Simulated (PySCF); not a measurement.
# HCl: a failed or faulty run and its cure

System: HCl.
Method of run A: RKS-b3pw91/x2c-tzvpall, stability (PySCF 2.14.0).

The run did not end well. Text and figures count atoms from 1; the logs count them from 0 in places.

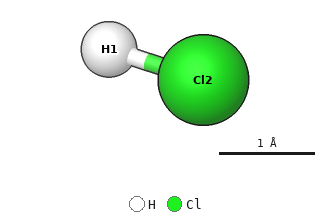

The structure as given in the input (ball-and-stick view, seen at an oblique angle; atoms are numbered from 1 in the order of the input). Bond lengths as drawn: Cl–H 1.16 Å.

## The input, run A
```python
from pyscf import gto, dft

mol = gto.M(
    atom='H 0 0 0; Cl 0 0 1.161',
    basis='x2c-tzvpall',
    charge=0,
    spin=0,
    verbose=3,
)
mf = dft.RKS(mol, xc='b3pw91')
mf = mf.sfx2c1e()
mf.max_cycle = 5
mf.kernel()
mf.stability(internal=True, external=True)
mf.dip_moment()
print('orbital energies (hartree):', mf.mo_energy[..., max(0, mol.nelec[1]-3):mol.nelec[0]+3].round(4))
```

Command:
```bash
OMP_NUM_THREADS=1 python input.py
```

Hardware: 1 CPU thread, shared host.

## Output (run A)
```
SCF not converged.
SCF energy = -462.191982301273
<class 'pyscf.x2c.sfx2c1e.sfX2C1eRKS'> wavefunction is stable in the internal stability analysis
<class 'pyscf.x2c.sfx2c1e.sfX2C1eRKS'> wavefunction is stable in the real -> complex stability analysis
<class 'pyscf.x2c.sfx2c1e.sfX2C1eRKS'> wavefunction is stable in the RHF/RKS -> UHF/UKS stability analysis
Dipole moment(X, Y, Z, Debye):  0.00000, -0.00000, -1.12640
orbital energies (hartree): [-0.4916 -0.3387 -0.3387  0.0398  0.1801  0.3754]
```

Q: What should be changed in this input?

A: The run did not converge. Its last values aren't those of a finished run.

A run of the same system that converges differs from this input as follows (lines with − go, lines with + come):
```diff
-mf.max_cycle = 5
```

## Output (run B)
```
converged SCF energy = -462.191982375304
<class 'pyscf.x2c.sfx2c1e.sfX2C1eRKS'> wavefunction is stable in the internal stability analysis
<class 'pyscf.x2c.sfx2c1e.sfX2C1eRKS'> wavefunction is stable in the real -> complex stability analysis
<class 'pyscf.x2c.sfx2c1e.sfX2C1eRKS'> wavefunction is stable in the RHF/RKS -> UHF/UKS stability analysis
Dipole moment(X, Y, Z, Debye):  0.00000, -0.00000, -1.12392
orbital energies (hartree): [-0.4917 -0.3387 -0.3387  0.0398  0.1801  0.3754]
```

## The two runs side by side

| quantity | run A | run B |
| --- | --- | --- |
| outcome | not converged | converged |
| SCF energy (hartree) | – | −462.191982 |
| dipole moment (D) | – | 1.12 |
| wall time (shared host) | 4.6 s | 4.9 s |

Hardware used for the timed runs behind this: one thread of Intel Xeon 6975P-C. The machines were shared with other jobs.
